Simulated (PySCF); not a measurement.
# C5H9N3Si (SMILES [SiH3]n1nncc1C1CC1): what the fields show

```xyz
18

Si   -1.4665   -0.9387    1.8739
N    -1.3885    0.2800    0.5661
N    -2.2502    1.3215    0.5754
N    -1.9466    2.1029   -0.3959
C    -0.8786    1.5952   -1.0649
C    -0.4977    0.4175   -0.4604
C     0.5714   -0.5608   -0.7313
C     1.7949   -0.6058    0.1547
C     1.9003   -0.0982   -1.2486
H    -1.1854   -2.2665    1.2629
H    -0.4359   -0.6263    2.9024
H    -2.8375   -0.8662    2.4320
H    -0.4531    2.0904   -1.9348
H     0.2201   -1.5302   -1.1042
H     1.8552    0.1257    0.9650
H     2.2135   -1.5865    0.3935
H     2.3991   -0.7213   -1.9941
H     2.0405    0.9763   -1.3895
```

Geometry: PBE0-D3(BJ)/def2-SVP.

The calculation used PBE0/pcSseg-1, SCF density, gas phase, non-relativistic in PySCF 2.14.0.

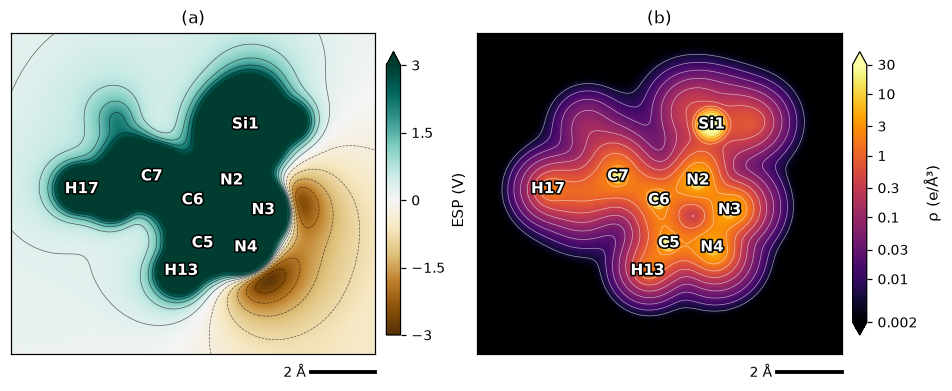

Figure 1. (a) molecular electrostatic potential; (b) electron density on the plane of atoms Si1, N2 and C6.

### Interpret the plot.

The section cuts through Si, N, C and H sites.
N–N (1.28 Å): ρ is about 2.9 e/Å³ halfway.
C–N (1.36 Å): ρ at the midpoint is about 2.4 e/Å³.
C–C (1.38 Å): ρ at the midpoint is about 2.1 e/Å³.
Si–N (1.79 Å): ρ at the midpoint is about 0.97 e/Å³.
C–H (1.09 Å): the density is about 2 e/Å³ at the midpoint.
In this plane, outside the dense part of the molecule, the potential is most negative (−2.9 V) near N4.

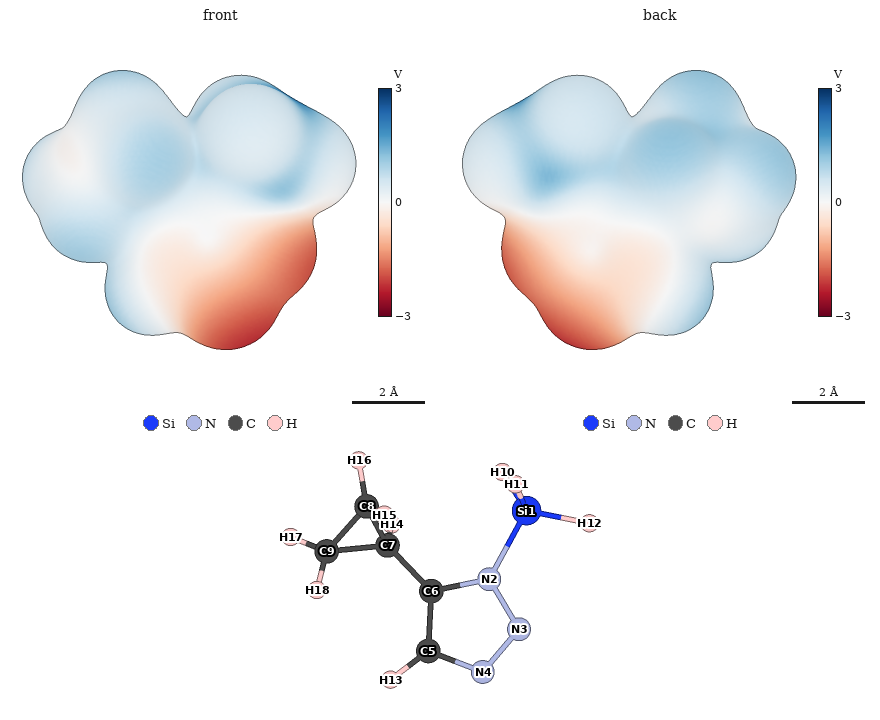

Figure 2. The electrostatic potential painted on the density surface at 0.002 e/bohr³, seen from the front and from behind; red is negative and blue positive. The bare structure is drawn below in the same view.

### Where is the surface potential most negative and most positive?

The most negative region (about −2.1 V, or −48 kcal/mol for a unit charge) lies over N4, the most positive (about +1.8 V, or +42 kcal/mol for a unit charge) over Si1. N4 is a likely acceptor of a hydrogen bond.

Run time: the PBE0/pcSseg-1 NMR shielding run behind this (18 atoms in its input) took 75 s of wall time on one thread of Arm Neoverse N1, with a peak memory of 0.98 GiB. The host was shared with other jobs.
